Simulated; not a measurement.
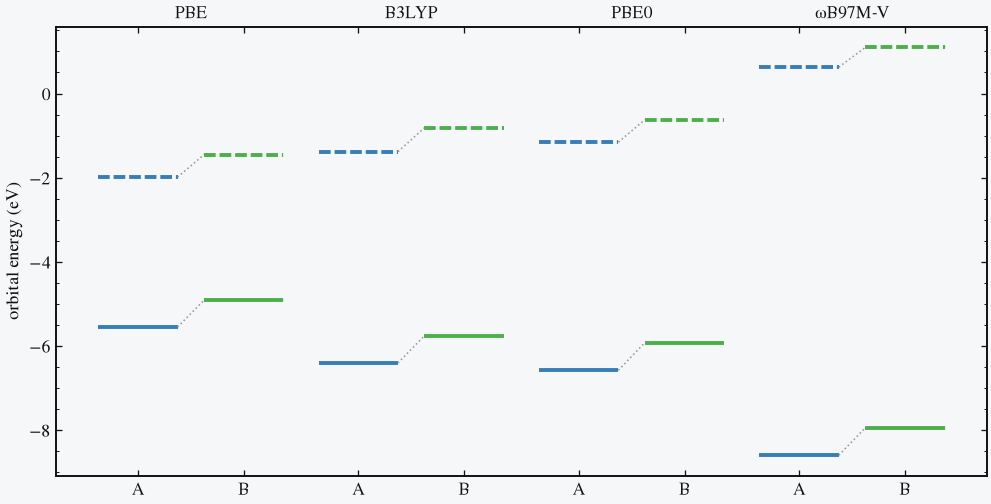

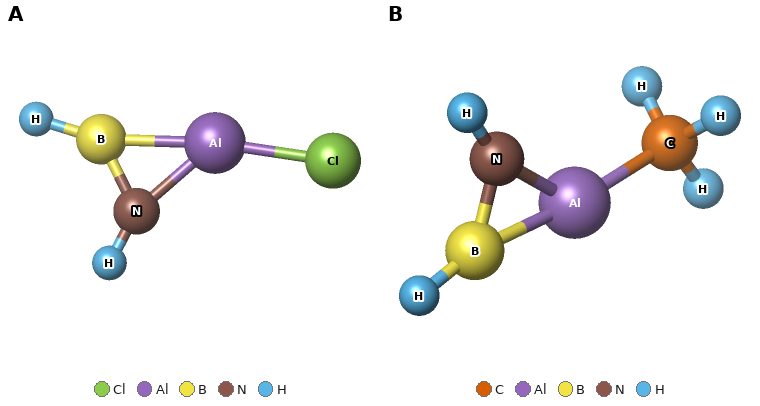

One change: A, AlBNH₂Cl (SMILES [Cl][Al]1[BH][NH]1), becomes B, CH₅AlBN (SMILES [CH3][Al]1[BH][NH]1). Cl on Al is replaced by CH₃. HOMO (solid) and LUMO (dashed) computed in def2-TZVPP at PBE0-D4/def2-TZVP geometries, both minima by their frequencies, gas phase. Empty levels above zero depend strongly on the basis.

### What does the change do to HOMO and LUMO?

PBE: the HOMO rises by 0.64 eV, the LUMO rises by 0.54 eV, and the separation goes from 3.56 to 3.46 eV. B3LYP: the HOMO rises by 0.65 eV, the LUMO rises by 0.57 eV, and the separation goes from 5.03 to 4.94 eV. PBE0: the HOMO rises by 0.66 eV, the LUMO rises by 0.53 eV, and the separation goes from 5.42 to 5.30 eV. ωB97M-V: the HOMO rises by 0.65 eV, the LUMO rises by 0.47 eV, and the separation goes from 9.23 to 9.05 eV.

### Do the functionals agree on the effect?

They agree on the direction for both levels; the HOMO shift lies between 0.64 and 0.66 eV and the LUMO shift between 0.47 and 0.57 eV, while the separations themselves differ by up to 5.7 eV between functionals.
